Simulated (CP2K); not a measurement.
# Near-edge X-ray absorption of pyridazine by TDDFT

Aim: the absorption lines of gas-phase pyridazine (N K edge), atom by atom, and how they depend on functional, basis and the core-level correction.

Method: linear-response TDDFT with core-valence separation, all-electron GAPW, in CP2K 2026.2.

## (1) The structure

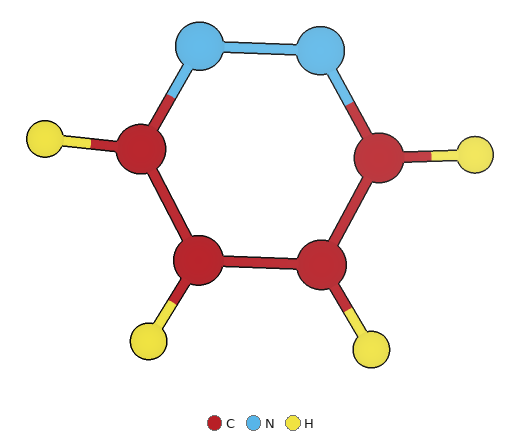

The cell as given, tilted (carbon red, nitrogen blue, hydrogen yellow).

Bond lengths: C1–C2 1.387 Å, C2–C3 1.382 Å, C3–N4 1.349 Å, N4–N5 1.361 Å, C1–C6 1.381 Å, N5–C6 1.349 Å, C1–H7 1.084 Å, C2–H8 1.084 Å, C3–H9 1.084 Å, C6–H10 1.084 Å. Angles: C1–C2–C3 118.0°, C1–C2–H8 121.2°, C3–C2–H8 120.8°, C2–C1–C6 118.0°, C2–C1–H7 121.2°, C6–C1–H7 120.8°, C2–C3–N4 122.6°, C2–C3–H9 122.0°, N4–C3–H9 115.4°, C3–N4–N5 119.4°, N4–N5–C6 119.4°, C1–C6–N5 122.6°, C1–C6–H10 122.0°, N5–C6–H10 115.4°.

## (2) Relaxing the start structure

The start structure is a rough guess, built from the bonding pattern.

File run.inp:

```
&GLOBAL
  PROJECT mol
  RUN_TYPE GEO_OPT
  PRINT_LEVEL LOW
  PREFERRED_DIAG_LIBRARY SCALAPACK
&END GLOBAL
&MOTION
  &GEO_OPT
    OPTIMIZER BFGS
    MAX_ITER 60
    MAX_FORCE 6.0E-4
    MAX_DR 6.0E-3
    RMS_DR 3.0E-3
  &END GEO_OPT
&END MOTION
&FORCE_EVAL
  &DFT
    BASIS_SET_FILE_NAME BASIS_MOLOPT_UZH
    POTENTIAL_FILE_NAME POTENTIAL_UZH
    CHARGE 0
    &MGRID
      CUTOFF 320
      REL_CUTOFF 40
    &END MGRID
    &SCF
      EPS_SCF 1.0E-6
      MAX_SCF 60
    &END SCF
    &XC
      &XC_FUNCTIONAL PBE
      &END XC_FUNCTIONAL
    &END XC
  &END DFT
  &SUBSYS
    &CELL
      ABC 12 12 12
      PERIODIC XYZ
    &END CELL
    &TOPOLOGY
      &CENTER_COORDINATES
      &END CENTER_COORDINATES
    &END TOPOLOGY
    &COORD
      C     0.675100    0.809700    0.063600
      C    -0.711400    0.779200    0.046700
      C    -1.332100   -0.451600   -0.045700
      N    -0.643900   -1.609300   -0.119000
      N     0.716900   -1.579300   -0.102400
      C     1.351400   -0.392500   -0.012900
      H     1.215600    1.746300    0.134600
      H    -1.294200    1.691000    0.104000
      H    -2.411200   -0.550200   -0.064100
      H     2.433900   -0.443400   -0.004900
    &END COORD
    &KIND C
      BASIS_SET TZV2P-MOLOPT-PBE-GTH-q4
      POTENTIAL GTH-PBE-q4
    &END KIND
    &KIND N
      BASIS_SET TZV2P-MOLOPT-PBE-GTH-q5
      POTENTIAL GTH-PBE-q5
    &END KIND
    &KIND H
      BASIS_SET TZV2P-MOLOPT-PBE-GTH-q1
      POTENTIAL GTH-PBE-q1
    &END KIND
  &END SUBSYS
&END FORCE_EVAL
```

The run is started by

```console
> OMP_NUM_THREADS=4 cp2k.psmp -i run.inp -o run.out
```

Numbers of over 12 decimals in the logs are rounded to 6 here.

The log of the run:

```text
 [... set-up and first SCF ...]
    16 DIIS/Diag.  0.30E-06    0.6     0.00000052       -44.9625608492 -6.00E-12
  *** SCF run converged in    16 steps ***
  Electronic density on regular grids:        -29.9999999999        0.0000000001
  Core density on regular grids:               29.9999999980       -0.0000000020
  Total charge density on r-space grids:       -0.0000000019
  Total charge density g-space grids:          -0.0000000019
  Overlap energy of the core charge distribution:               2.52588e-06
[...]
Total charge density on r-space grids:       -0.0000000018
  Total charge density g-space grids:          -0.0000000018
  Overlap energy of the core charge distribution:               2.08289e-06
  Self energy of the core charge distribution:               -108.647102
  Core Hamiltonian energy:                                     33.043616
  Hartree energy:                                              43.995095
  Exchange-correlation energy:                                -13.355595
  Total energy:                                               -44.963984
 ENERGY| Total FORCE_EVAL ( QS ) energy [hartree]            -44.963984
```

It took 94 s on 4 threads of Arm Neoverse V2, shared host; peak memory 1.1 GiB.

The optimisation converged. Bond lengths (Å): C1–C2 1.387, C1–C6 1.399, C2–C3 1.398, C3–N4 1.344, N4–N5 1.341, N5–C6 1.344, C–H 1.090 to 1.092.

## (3) N K edge, PBEh(45%), aug-cc-pVDZ

One atom of each bonding pattern is excited: N4 (bonded to C and N), counted 2 times.

File run.inp:

```
&GLOBAL
  PROJECT mol
  RUN_TYPE ENERGY
  PRINT_LEVEL LOW
  PREFERRED_DIAG_LIBRARY SCALAPACK
&END GLOBAL
&FORCE_EVAL
  &DFT
    BASIS_SET_FILE_NAME EMSL_BASIS_SETS
    POTENTIAL_FILE_NAME POTENTIAL
    AUTO_BASIS RI_XAS MEDIUM
    CHARGE 0
    &MGRID
      CUTOFF 300
      REL_CUTOFF 50
      NGRIDS 5
    &END MGRID
    &QS
      METHOD GAPW
    &END QS
    &POISSON
      PERIODIC NONE
      PSOLVER WAVELET
    &END POISSON
    &SCF
      SCF_GUESS ATOMIC
      EPS_SCF 1.0E-07
      MAX_SCF 60
    &END SCF
    &XC
      &XC_FUNCTIONAL
        &HYB_GGA_XC_PBEH
          _BETA 0.45
        &END HYB_GGA_XC_PBEH
      &END XC_FUNCTIONAL
      &HF
        FRACTION 0.45
        &MEMORY
          MAX_MEMORY 6000
        &END MEMORY
      &END HF
    &END XC
    &XAS_TDP
      &DONOR_STATES
        DEFINE_EXCITED BY_INDEX
        ATOM_LIST 4
        STATE_TYPES 1s
        N_SEARCH 6
        LOCALIZE
      &END DONOR_STATES
      TAMM_DANCOFF T
      N_EXCITED 30
      GRID N 150 200
      &KERNEL
        RI_REGION 3
        &XC_FUNCTIONAL
          &HYB_GGA_XC_PBEH
            _BETA 0.45
          &END HYB_GGA_XC_PBEH
        &END XC_FUNCTIONAL
        &EXACT_EXCHANGE
          FRACTION 0.45
        &END EXACT_EXCHANGE
      &END KERNEL
    &END XAS_TDP
    &LOCALIZE
    &END LOCALIZE
  &END DFT
  &SUBSYS
    &CELL
      ABC 13 13 13
      PERIODIC NONE
    &END CELL
    &TOPOLOGY
      &CENTER_COORDINATES
      &END CENTER_COORDINATES
    &END TOPOLOGY
    &COORD
      C     0.682717    0.820683    0.067119
      C    -0.704443    0.805784    0.054158
      C    -1.321080   -0.445455   -0.043543
      N    -0.649005   -1.606268   -0.125776
      N     0.692075   -1.593549   -0.117769
      C     1.331329   -0.415384   -0.021487
      H     1.251171    1.747186    0.143881
      H    -1.295054    1.719585    0.116913
      H    -2.408248   -0.545436   -0.057112
      H     2.420538   -0.487146   -0.016385
    &END COORD
    &KIND C
      BASIS_SET aug-cc-pVDZ
      POTENTIAL ALL
    &END KIND
    &KIND N
      BASIS_SET aug-cc-pVDZ
      POTENTIAL ALL
    &END KIND
    &KIND H
      BASIS_SET aug-cc-pVDZ
      POTENTIAL ALL
    &END KIND
  &END SUBSYS
&END FORCE_EVAL
```

The log of the run:

```text
[banner, memory and clock lines left out]
 [... set-up lines ...]
 [... banner ...]
 TOTAL NUMBERS AND MAXIMUM NUMBERS
  Total number of            - Atomic kinds:                                   3
                             - Atoms:                                         10
                             - Shell sets:                                    68
                             - Shells:                                        74
                             - Primitive Cartesian functions:                130
                             - Cartesian basis functions:                    186
                             - Spherical basis functions:                    174
  Maximum angular momentum of the orbital basis functions:                     2
 SCF PARAMETERS         Density guess:                                    ATOMIC
                        max_scf:                                              60
                        max_scf_history:                                       0
                        max_diis:                                              4
                        eps_scf:                                        1.00E-07
                        eps_scf_history:                                0.00E+00
                        eps_diis:                                       1.00E-01
                        eps_eigval:                                     1.00E-05
                        level_shift [a.u.]:                             0.000000
                        Mixing method:                           DIRECT_P_MIXING
                        No outer SCF
 Extrapolation method: initial_guess
 Number of electrons:                                                         42
 Number of occupied orbitals:                                                 21
 Number of molecular orbitals:                                                21
 Number of orbital functions:                                                174
 Number of independent orbital functions:                                    174
 SCF WAVEFUNCTION OPTIMIZATION
  Step     Update method      Time    Convergence         Total energy    Change
     1 P_Mix/Diag. 0.40E+00    6.2     2.16166008      -265.8130905409 -2.66E+02
     2 P_Mix/Diag. 0.40E+00    1.6     1.19588227      -264.8841662880  9.29E-01
     3 P_Mix/Diag. 0.40E+00    1.5     0.67345619      -264.4603377622  4.24E-01
     4 P_Mix/Diag. 0.40E+00    1.5     0.38037527      -264.2566456332  2.04E-01
     5 P_Mix/Diag. 0.40E+00    1.5     0.21491585      -264.1532903718  1.03E-01
     6 P_Mix/Diag. 0.40E+00    1.5     0.12104936      -264.0982912393  5.50E-02
     7 P_Mix/Diag. 0.40E+00    1.5     0.06769762      -264.0679057983  3.04E-02
     8 DIIS/Diag.  0.16E-02    1.5     0.05670317      -264.0506528953  1.73E-02
     9 DIIS/Diag.  0.19E-03    1.6     0.00012026      -264.0262620915  2.44E-02
    10 DIIS/Diag.  0.13E-03    1.5     0.00041287      -264.0262621441 -5.26E-08
    11 DIIS/Diag.  0.84E-04    1.6     0.00014750      -264.0262622296 -8.55E-08
    12 DIIS/Diag.  0.15E-04    1.5     0.00004618      -264.0262622398 -1.02E-08
    13 DIIS/Diag.  0.78E-05    1.6     0.00000892      -264.0262622403 -5.17E-10
    14 DIIS/Diag.  0.47E-05    1.6     0.00000229      -264.0262622404 -8.42E-11
    15 DIIS/Diag.  0.90E-06    1.5     0.00000120      -264.0262622404 -2.54E-11
    16 DIIS/Diag.  0.20E-06    1.5     0.00000039      -264.0262622404 -3.41E-12
    17 DIIS/Diag.  0.74E-07    1.5     0.00000013      -264.0262622404  0.00E+00
    18 DIIS/Diag.  0.59E-07    1.5     0.00000005      -264.0262622404 -2.84E-13
  *** SCF run converged in    18 steps ***
  Electronic density on regular grids:        -30.8130283709       11.1869716291
  Core density on regular grids:               42.0000000000       -0.0000000000
  Hard and soft densities (Lebedev):         -218.4432020674     -207.2562301399
  Total Rho_soft + Rho1_hard - Rho1_soft      -42.0000002983
  Total charge density (r-space):              -0.0000002983
  Total Rho_soft + Rho0_soft (g-space):        -0.0000003556
  Overlap energy of the core charge distribution:               7.91865e-06
  Self energy of the core charge distribution:               -217.692036
  Core Hamiltonian energy:                                    -42.483674
  Hartree energy:                                              83.065238
  Exchange-correlation energy:                                 -8.194783
  Hartree-Fock Exchange energy:                               -15.868651
  GAPW| Exc from hard and soft atomic rho1:                   -12.559657
  GAPW| local Eh = 1 center integrals:                        -50.292706
  Total energy:                                              -264.026262
  !===========================================================================!
  !                              XAS TDP                                      !
  !    Starting TDDFPT driven X-rays absorption spectroscopy calculations     !
  !===========================================================================!
  # Create and initialize the XAS_TDP environment
 LOCALIZE| The spread relative to a set of orbitals is computed
 LOCALIZE| Orbitals to be localized: Those with index between          1 and        6
 LOCALIZE| Spread defined by the Berry phase operator
 LOCALIZE| Optimal unitary transformation generated by Jacobi algorithm
  XAS_TDP| Reference calculation: Restricted Closed-Shell Kohn-Sham
  XAS_TDP| Tamm-Dancoff Approximation (TDA): On
  XAS_TDP| Transition Dipole Representation: VELOCITY
  XAS_TDP| EPS_PGF_XAS: 1.0E-05 (= EPS_PGF_ORB)
  XAS_TDP| EPS_FILTER: 1.0E-10
  XAS_TDP| Radial Grid(s) Info: Kind,  na,  nr
                                   N, 150, 200
  XAS_TDP| RI Region's Radius:  3.00 Ang
  XAS_TDP| XC Kernel Functional(s) used for the kernel:
 [... set-up lines ...]
  XAS_TDP| Exact Exchange Kernel: Yes
  EXACT_EXCHANGE| Scale: 0.450
  EXACT_EXCHANGE| Potential : Coulomb
  EXACT_EXCHANGE| EPS_SCREENING: 1.0E-08
  XAS_TDP| Overlap matrix occupation:  1.00
  # Localizing core orbitals for better identification
    Spread Functional     sum_in -w_i ln(|z_in|^2)    sum_in w_i(1-|z_in|^2)
                          sum_in w_i(1-|z_in|^2)/n
    Initial Spread (Berry) :                 6.5578178593        6.3040552728
                                             1.0506758788
    Localization by iterative Jacobi rotation
    Localization  for spin   1 converged in      3 iterations
    Spread Functional     sum_in -w_i ln(|z_in|^2)    sum_in w_i(1-|z_in|^2)
                          sum_in w_i(1-|z_in|^2)/n
    Total Spread (Berry) :                   0.5354774256        0.5349456889
                                             0.0891576148
  # Diagonalize localized MOs wrt the KS matrix in the subspace of each excited
    atom for better donor state identification.
  # Assign the relevant subset of the    6  lowest energy MOs to excited atoms
                    Associated    Associated        Distance to   MO spread (Ang^2)
  Spin  MO index    atom index     atom kind    MO center (Ang)   -w_i ln(|z_ij|^2)
     1         2             4             N          2.005E-04           1.984E-02
  # Integrating the xc kernel on the atomic grids ...
      Excited atom, natoms in RI_REGION:
                 4                    7
  # Computing the RI 3-center Coulomb integrals ...
  # Computing the RI 3-center Exchange integrals for batch    1(/   1) of 1 atoms of kind: N
  # Start of calculations for donor state of type 1s for atom   4 of kind N
    The following localized MO(s) have been associated with the donor state(s)
    based on the overlap with the components of a minimal STO basis:
                                             Spin   MO index     overlap(sum)
                                                1          2          0.99094
    The next best overlap for spin 1 is 0.00000 for MO with index    1
    Mulliken population analysis retricted to the associated MO(s) yields:
                                                  Spin  MO index     charge
                                                     1         2      0.991
    Calculations done:
    First singlet XAS excitation energy (eV):                394.877612
  !===========================================================================!
  !     End of TDDFPT driven X-rays absorption spectroscopy calculations      !
  !===========================================================================!
 ENERGY| Total FORCE_EVAL ( QS ) energy [hartree]           -264.026262
```

Wall time 37 s (4 threads); peak memory 2 GiB.

174 basis functions. The leading line of an atom is its first one with 35 % of the strongest within 2.5 eV of its lowest line over the strength cut. The first lines with a strength over 0.0015, states within 0.01 eV together:

| atom | energy (eV) | states | strength, one atom |
| --- | --- | --- | --- |
| N4 (bonded to C and N), 2 alike | 394.88 | 1 | 0.0556 |
|  | 400.76 | 1 | 0.0022 |
|  | 401.53 | 1 | 0.0039 |
|  | 402.11 | 1 | 0.0028 |
|  | 402.25 | 1 | 0.0064 |
|  | 402.27 | 1 | 0.0121 |
|  | 402.99 | 1 | 0.0028 |

On this uncorrected scale the thresholds (GW2X ionisation energy less its shift, from the run below) lie at N4 401.7 eV; lines above them are discretised continuum.

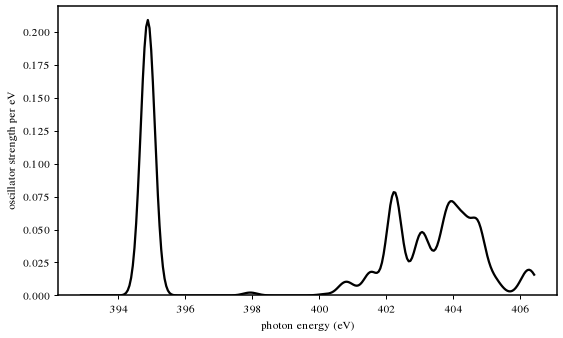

The N K spectrum of all atoms, Gaussian full width 0.5 eV.

## (4) GW2X correction, N K edge

Changed: GW2X switched on. The orbitals of the earlier run with this functional and basis are copied in, so most of the SCF is skipped.

Edit run.inp of step 3 so:

```diff
@@ -25,3 +25,3 @@
     &SCF
-      SCF_GUESS ATOMIC
+      SCF_GUESS RESTART
       EPS_SCF 1.0E-07
@@ -64,2 +64,4 @@
       &END KERNEL
+      &GW2X
+      &END GW2X
     &END XAS_TDP
```

The log of the run:

```text
 [... SCF ...]
 Total energy:                                              -264.026262
 [...]
  # Start of calculations for donor state of type 1s for atom   4 of kind N
    The following localized MO(s) have been associated with the donor state(s)
    based on the overlap with the components of a minimal STO basis:
                                             Spin   MO index     overlap(sum)
                                                1          2          0.99094
    The next best overlap for spin 1 is 0.00000 for MO with index    1
    Mulliken population analysis retricted to the associated MO(s) yields:
                                                  Spin  MO index     charge
                                                     1         2      0.991
    - GW2X correction for donor MO with spin  1 and MO index    2:
                             iteration                convergence (eV)
                                     1                       13.681988
                                     2                        4.076702
                                     3                        0.117672
                                     4                        0.000079
      Final GW2X shift for this donor MO (eV):   4.916317
    Calculations done:
    First singlet XAS excitation energy (eV):                399.793929
    Ionization potentials for XPS (GW2X):                    406.584785
  !===========================================================================!
  !     End of TDDFPT driven X-rays absorption spectroscopy calculations      !
  !===========================================================================!
 ENERGY| Total FORCE_EVAL ( QS ) energy [hartree]           -262.666840
```

Wall time 12 s (4 threads); peak memory 1.9 GiB.

The closing ENERGY line (-262.667 Ha) differs from the SCF total energy (-264.026 Ha); it is printed after the GW2X step and isn't used here.

Against PBEh(45%) in aug-cc-pVDZ, the leading line moves by +4.91 eV, to 399.79 eV.

| atom | GW2X shift (eV) | core ionisation energy (eV) | leading line (eV) | term value (eV) |
| --- | --- | --- | --- | --- |
| N4 | 4.92 | 406.58 | 399.79 | 6.79 |

## (5) Another functional, N K edge

Changed: functional from PBEh(45%) to PBE.

Edit run.inp of step 3 so:

```diff
@@ -31,12 +31,5 @@
       &XC_FUNCTIONAL
-        &HYB_GGA_XC_PBEH
-          _BETA 0.45
-        &END HYB_GGA_XC_PBEH
+        &PBE
+        &END PBE
       &END XC_FUNCTIONAL
-      &HF
-        FRACTION 0.45
-        &MEMORY
-          MAX_MEMORY 6000
-        &END MEMORY
-      &END HF
     &END XC
@@ -56,9 +49,5 @@
         &XC_FUNCTIONAL
-          &HYB_GGA_XC_PBEH
-            _BETA 0.45
-          &END HYB_GGA_XC_PBEH
+          &PBE
+          &END PBE
         &END XC_FUNCTIONAL
-        &EXACT_EXCHANGE
-          FRACTION 0.45
-        &END EXACT_EXCHANGE
       &END KERNEL
```

The log of the run:

```text
 [... SCF ...]
 Total energy:                                              -264.004778
 [...]
  # Start of calculations for donor state of type 1s for atom   4 of kind N
    The following localized MO(s) have been associated with the donor state(s)
    based on the overlap with the components of a minimal STO basis:
                                             Spin   MO index     overlap(sum)
                                                1          2          0.98620
    The next best overlap for spin 1 is 0.00000 for MO with index    1
    Mulliken population analysis retricted to the associated MO(s) yields:
                                                  Spin  MO index     charge
                                                     1         2      0.985
    Calculations done:
    First singlet XAS excitation energy (eV):                379.555791
  !===========================================================================!
  !     End of TDDFPT driven X-rays absorption spectroscopy calculations      !
  !===========================================================================!
 ENERGY| Total FORCE_EVAL ( QS ) energy [hartree]           -264.004778
```

Run time: 27 s. Hardware: 4 threads; peak memory 1.2 GiB; 60 s of CPU time.

Against PBEh(45%) in aug-cc-pVDZ, the leading line moves by -15.32 eV, to 379.56 eV; the strength of N4's goes from 0.0556 to 0.0152, so the two may not be the same state. The next line of N4 over the strength cut lies 0.46 eV higher, against 5.88.

[end of part 1 of 2]

[Banner, clock and machine lines of the logs are left out without a mark of their own.]

[Logs are printed without paths, hosts, clocks, repeated set-up lines and the standing remarks that a program may print on its own settings, such as how far it seeks lower states.]

[Hosts, paths, dates, database ids (printed as entryN), source tags and the programs' standing remarks are cut or masked in the printed files.]
